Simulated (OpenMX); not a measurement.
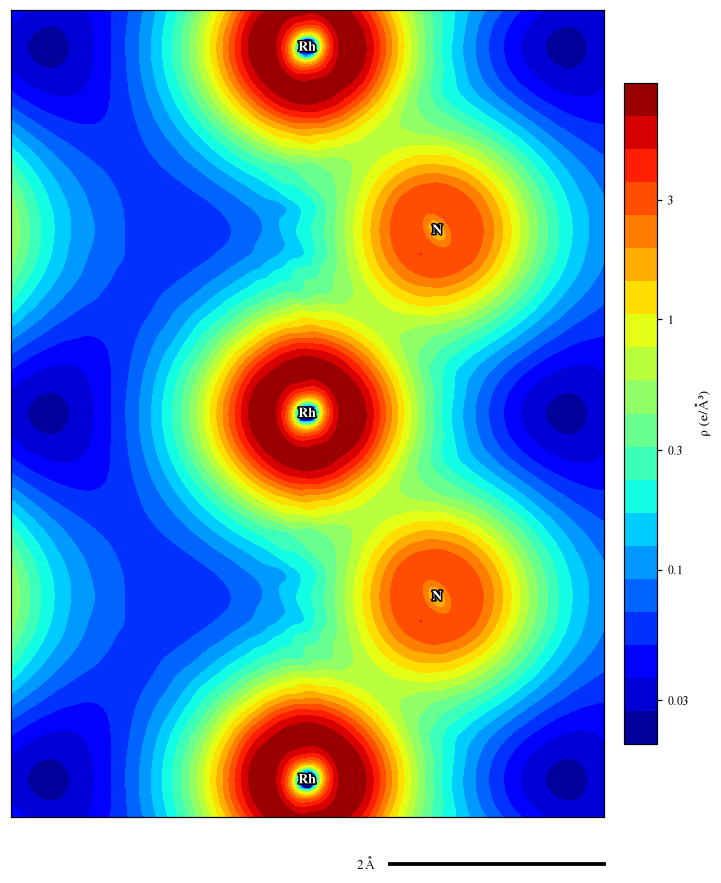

Figure. RhN. Valence charge density (pseudo) on the (011) plane of the conventional cell.

Space group F-43m; a generated structure, not necessarily the stable one; built by placing these elements on a known structure type; computed pressure about −21 GPa in this cell; spin-polarised.

These are results of Kohn-Sham DFT of a periodic cell, PBE, OpenMX 2013 PBE set (OpenMX), not measurements.

Q: What does the map show?

A: Atoms in the plane: Rh and N. Rh–N (2.11 Å): ρ is about 0.69 e/Å³ halfway. Between the atoms the lowest density in this plane is 0.02 e/Å³.

Time and hardware: the OpenMX run behind this (2 atoms in its input) took 2.4 min of wall time on one thread of Arm Neoverse V2. The host was shared, so the time is rough.
